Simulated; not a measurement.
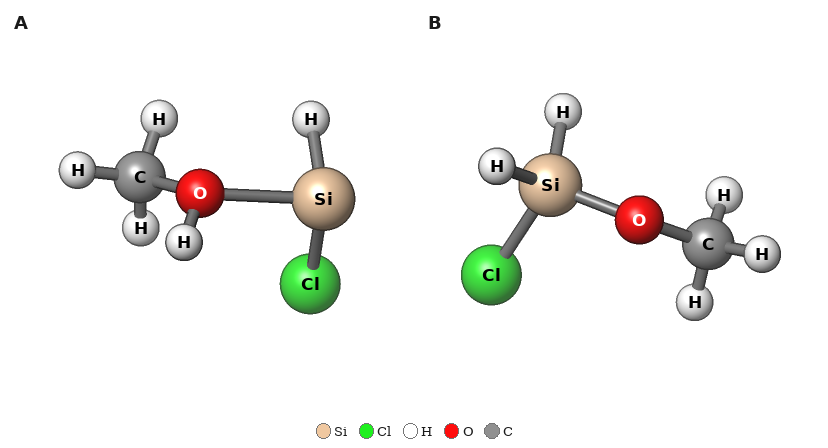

2 stationary structures of one formula. Geometries: PBE0-D4/def2-TZVP. Electronic energies: PBE0-D4/def2-TZVP, without zero-point energy. Each is one conformer, not always the lowest.

Question: Which structure is the most stable?

Answer: B is lowest (a minimum); A lies 51.8 kcal/mol above it (a minimum).

Give E(B) − E(A) in kcal/mol at these levels too: B97M-V/def2-TZVPP; CCSD(T)/CBS (MP2 limit from def2-TZVPP and def2-QZVPP plus CCSD(T) − MP2); BLYP-D4/def2-TZVPP; PBE0-D4/def2-TZVP; direct RPA on PBE orbitals (frozen core)/def2-TZVPP; CAM-B3LYP-D4/def2-TZVPP; r2SCAN-D4/def2-TZVPP; PBE0-D4/def2-TZVPP.

| level | E(B) − E(A) (kcal/mol) |
| --- | --- |
| B97M-V/def2-TZVPP | −51.7 |
| CCSD(T)/CBS (MP2 limit from def2-TZVPP and def2-QZVPP plus CCSD(T) − MP2) | −52.7 |
| BLYP-D4/def2-TZVPP | −48.1 |
| PBE0-D4/def2-TZVP | −51.8 |
| direct RPA on PBE orbitals (frozen core)/def2-TZVPP | −50.7 |
| CAM-B3LYP-D4/def2-TZVPP | −53.0 |
| r2SCAN-D4/def2-TZVPP | −54.1 |
| PBE0-D4/def2-TZVPP | −50.9 |

Cost: 14 of the runs behind this (inputs of 9 atoms) took 1.3 to 71 s of wall time each (median 2.7 s), on 4 threads (processor not recorded). The program was a development build.
